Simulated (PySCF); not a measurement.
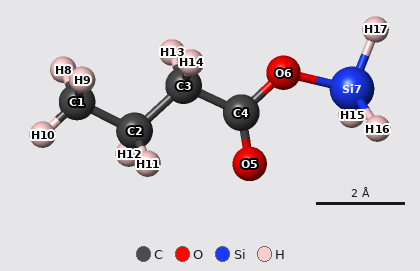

*The structure as given in the input (ball-and-stick view, seen at a tilt; atoms are numbered from 1 in the order of the input).*

Bond lengths as drawn: C–C 1.51 to 1.53 Å, C–H 1.09 Å, C–O 1.20 to 1.33 Å, H–Si 1.46 Å and O–Si 1.66 Å.

C4H10O2Si: excited-state calculation

C4H10O2Si, computed with TDA LDA/def2-SVPD, vertical, gas phase, core orbitals frozen in the response (PySCF 2.14.0).

Some settings of this run were made unusual or wrong on purpose. The geometry comes from this level: GFN2-xTB.

**The input**
```
{"job": {"kind": "uv", "xc": "LDA", "basis": "def2-SVPD", "nstates": 1, "ntriplets": 5, "tda": true, "scf": {"damp": 0.9, "max_cycle": 55}}, "charge": 0, "multiplicity": 1}
C     -2.948888    -0.180962    -0.019154
C     -1.573784    -0.628659     0.459133
C     -0.475709     0.286358    -0.073858
C      0.901508    -0.125157     0.380760
O      1.154412    -1.063290     1.086733
O      1.846241     0.681543    -0.093313
Si     3.463774     0.488436     0.233666
H     -2.999978    -0.195483    -1.105890
H     -3.162664     0.830253     0.320855
H     -3.719601    -0.841877     0.368705
H     -1.540205    -0.627705     1.549632
H     -1.378651    -1.650340     0.129264
H     -0.474448     0.293513    -1.167227
H     -0.636912     1.317336     0.253070
H      3.907066    -0.801740    -0.279925
H      3.680355     0.600841     1.670937
H      3.950486     1.628963    -0.530017
```

The first line tells a small driver script what to run in PySCF; the rest is the geometry in Å.

Run on 1 CPU thread, shared host.

Launch command:
```bash
OMP_NUM_THREADS=1 python <driver script> task.json out
```

**Output**
```
damping 0.90 in the first 6 cycles
final grid: 132896 points
cycle   1  E = -594.1989471534  dE =  7.238e-01  |g| = 1.045e+00  |ddm| = 6.083e+00
cycle   2  E = -594.3061058842  dE = -1.072e-01  |g| = 7.481e-01  |ddm| = 3.753e-01
cycle   3  E = -594.3625767505  dE = -5.647e-02  |g| = 5.340e-01  |ddm| = 2.915e-01
cycle   4  E = -594.3919533339  dE = -2.938e-02  |g| = 3.829e-01  |ddm| = 2.226e-01
cycle   5  E = -594.4072816739  dE = -1.533e-02  |g| = 2.773e-01  |ddm| = 1.686e-01
cycle   6  E = -594.3671320751  dE =  4.015e-02  |g| = 5.386e-01  |ddm| = 1.506e+00
cycle   7  E = -594.1911206204  dE =  1.760e-01  |g| = 1.109e+00  |ddm| = 2.354e+00
cycle   8  E = -594.4212995177  dE = -2.302e-01  |g| = 1.482e-01  |ddm| = 1.457e+00
cycle   9  E = -594.4255113148  dE = -4.212e-03  |g| = 4.367e-02  |ddm| = 1.928e-01
cycle  10  E = -594.4257844552  dE = -2.731e-04  |g| = 2.459e-02  |ddm| = 8.373e-02
cycle  11  E = -594.4259101411  dE = -1.257e-04  |g| = 3.320e-03  |ddm| = 3.091e-02
cycle  12  E = -594.4259125726  dE = -2.432e-06  |g| = 1.119e-03  |ddm| = 9.043e-03
cycle  13  E = -594.4259128435  dE = -2.708e-07  |g| = 2.607e-04  |ddm| = 1.565e-03
cycle  14  E = -594.4259128589  dE = -1.543e-08  |g| = 3.950e-05  |ddm| = 5.535e-04
cycle  15  E = -594.4259128593  dE = -3.689e-10  |g| = 1.370e-05  |ddm| = 1.038e-04
converged SCF energy = -594.4259128593

Static polarisability (au): isotropic 86.453, principal 70.314 80.721 108.325

Singlet excitations
state   eV       nm        f      main configurations
  1   5.5971    221.5   0.00083   H->L 0.99

Triplet excitations (Tamm-Dancoff, eV): 5.1373 5.7186 6.1444 6.6252 6.6577
```

**Outcome**

- outcome: converged
- total energy: −594.425913 hartree
- HOMO: −6.75 eV
- LUMO: −1.40 eV
- dipole moment: 1.70 D
- mean polarisability: 86.45 a.u.
- lowest singlet excitation: 5.60 eV
- wall time: 25 s
- peak memory: 0.72 GiB

Some settings of this run were drawn to be unusual or wrong. It converged; results that depend on the unusual settings are not reference values.

Hardware used: one thread of Arm Neoverse V2. The machine was shared with other jobs.
